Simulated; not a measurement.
# Bridging oxygens in 63SiO₂–14B₂O₃–11Na₂O–11CaO (mol %) glass

A 63SiO₂–14B₂O₃–11Na₂O–11CaO (mol %) glass at 2.52 g/cm³. The cell comes from a melt at 3000 K, run with Guillot and Sator's pair potential (2007) with the boron terms of Wang and co-workers (2018) and cooled to 300 K at 30 K/ps. After that the atoms were relaxed with PBE in the fixed cell.

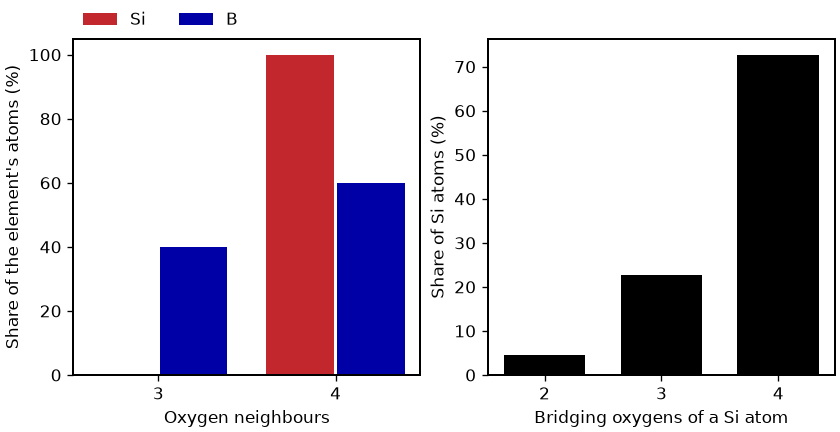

All 22 Si atoms have four oxygen neighbours. Of the 10 B atoms 6 have four oxygen neighbours and 4 have three. Bonds to Na and Ca aren't counted here. An oxygen bridges where it is bound to two or more Si or B atoms: 57 of the 67 oxygens do, 10 hang on one such atom. On average a Si atom has 3.68 bridging oxygens. Neighbouring units (each a Si or B atom with its oxygens) share one corner each, never an edge.

Values given without a source come from calculations.

Run time: 4.8 min on 4 threads of Arm Neoverse V1, shared host (relaxation of atoms, PBE, Na8Ca4Si22B10O67, 111 atoms, k-mesh 1×1×1, cutoff 420 eV).
